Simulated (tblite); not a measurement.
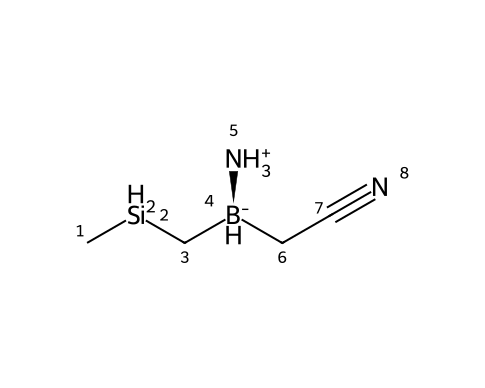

Skeletal drawing with numbered atoms; wedges and dashes mark any stereocentres. The configuration is that of a computed structure (GFN2-xTB).

Q: Assign CIP descriptors.

A: B4: S.

Q: Give a SMILES with the stereochemistry.

A: C[SiH2]C[B@@H-]([NH3+])CC#N

Cost: the GFN2-xTB harmonic vibrations run behind this (21 atoms in its input) took 0.91 s of wall time on one thread of Arm Neoverse V1, with a peak memory of 0.18 GiB. The host was shared, so the time is rough.
